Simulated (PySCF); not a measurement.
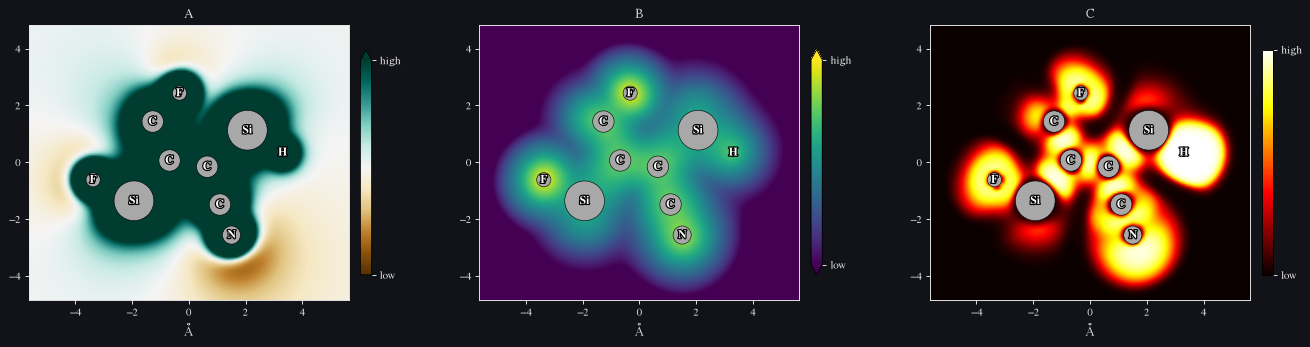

C4H7F2NSi2 (SMILES N#C/C([SiH3])=C(/CF)[SiH2]F): 3 fields on the plane of atoms C3, C5 and C6, with unlabelled colour scales. Grey discs cover the atomic cores.

Geometry: GFN2-xTB.

All numbers below come from PySCF 2.14.0, PBE0/pcSseg-1, SCF density, gas phase, non-relativistic.

### Which field does each panel show? The fields are: electron density, electron localisation function and electrostatic potential.

Panel A: electrostatic potential (strongly positive close to the atoms, with negative regions outside electron-rich atoms). Panel B: electron density. Panel C: electron localisation function. From the grid: C–N (1.15 Å): ρ is about 3.5 e/Å³ halfway; the ELF peaks at about 0.85 between the atoms: a short, multiple covalent bond. C–C (1.34 Å): ρ at the midpoint is about 2.2 e/Å³; the ELF peaks at about 0.90 between the atoms (a short, multiple covalent bond).

The PBE0/pcSseg-1 NMR shielding run behind this (16 atoms in its input) took 77 s of wall time on one thread of Arm Neoverse N1, with a peak memory of 0.91 GiB. The host was shared with other jobs, which can slow a run.
